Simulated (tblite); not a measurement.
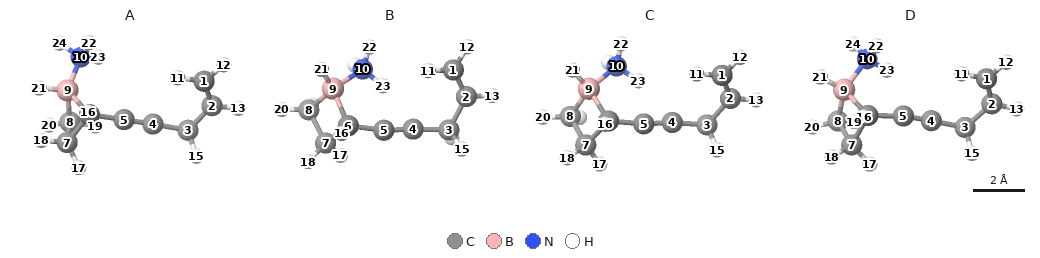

4 geometries from one relaxation of C$_{8}$H$_{14}$BN, in shuffled order. A ball-and-stick model, seen face on.

Computed with tblite 0.8.0, GFN2-xTB geometry optimisation, gas phase. 

**Put them in the order of the run, from the start to the converged end.**

A, D, C, B. They are steps 0, 32, 81, 177, at +34.0 kcal/mol, +4.22 kcal/mol, +0.65 kcal/mol relative to the last. The energy falls by 34.0 kcal/mol in 177 geometry steps. The largest move after the best rigid fit is that of an H atom, 1.94 Å. By element the largest moves are H 1.94 Å, C 1.01 Å, N 0.99 Å, B 0.40 Å. Near-neighbour distances that change, for instance: B–N 1.484 → 1.634 Å, B–C 1.559 → 1.662 Å, H–N 1.065 → 1.015 Å, B–H 1.221 → 1.185 Å. Bond angles that change, for instance: C–B–N 121.4° → 107.8°, B–N–H 117.9° → 104.9°, C–C–C 179.2° → 167.9°. Groups turn about B–N by about 70°, B–C by about 55°, B–C by about 50°. The run took 2.5 s on 1 thread of Arm Neoverse N1 (shared host).
